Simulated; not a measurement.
**Single-point calculation, with input and output: RaB2**

The run: single-point calculation of RaB2 (P6/mmm, 3 atoms in the cell). Method and program: DFT, r2SCAN, plane waves, PAW.

The structure was built on a prototype by a generator; it need not be a known phase.

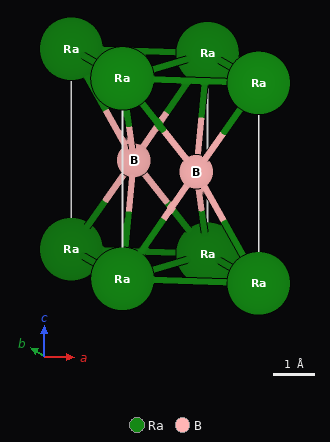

**Figure 1.** The structure as given in the input (ball-and-stick view of the cell of the calculation, set on other vectors, seen slightly off an axis).

### The input
```yaml
crystal:
  lattice:
    - [3.3884582643, 0.0, 0.0]
    - [0.0, 5.0743378721, 0.0]
    - [1.6942291322, 0.0, 2.9344909366]
  atoms:
    - { symbol: Ra, position: [0.0, 0.0, 0.0] }
    - { symbol: B, position: [0.3333333333, 0.5, 0.3333333333] }
    - { symbol: B, position: [0.6666666667, 0.5, 0.6666666667] }
basis:
  ecutwfc: 600
  ecutrho_ratio: 5
kpoints:
  mp_grid: { grid: [10, 7, 12] }
hamiltonian:
  xc: r2scan
scf:
  occupations: { method: gaussian, width: 0.1 }
  max_iter: many
output:
  forces: true
  eigenvalues: true
  stress: true
```

Hardware: 2 threads of Arm Neoverse V2, 24 GiB of memory available, shared host.

Command:
```bash
dft run input.yaml --threads 2 --pin off --max-ram 5632MiB --backend cpu --events-out ev --progress --plain --runs-dir out
```

### What the program printed
```
Error: YAML parse error: error: line 19 column 13: invalid u64
  --> <input>:19:13
   |
17 | scf:
18 |   occupations: { method: gaussian, width: 0.1 }
19 |   max_iter: many
   |             ^ invalid u64
20 | output:
21 |   forces: true
   |
```

### Outcome

```tsv
quantity	value
outcome	refused by the program
space group (tolerance 0.01 Å)	P6/mmm (191)
```

This input holds a deliberate fault: a value of the wrong type. The program refused the input: “YAML parse error: error: line 19 column 13: invalid u64 --> <input>:19:13 | 17 | scf: 18 | occupations: { method: gaussian, width: 0.1 } 19 | max_iter: many | ^ invalid u64 20 | output: 21 | forces: true |”

Timing: the run behind this (3 atoms in its input) lasted 0.02 s of wall time on 2 threads of Arm Neoverse V2. The machine was shared with other jobs. The program was a development build.
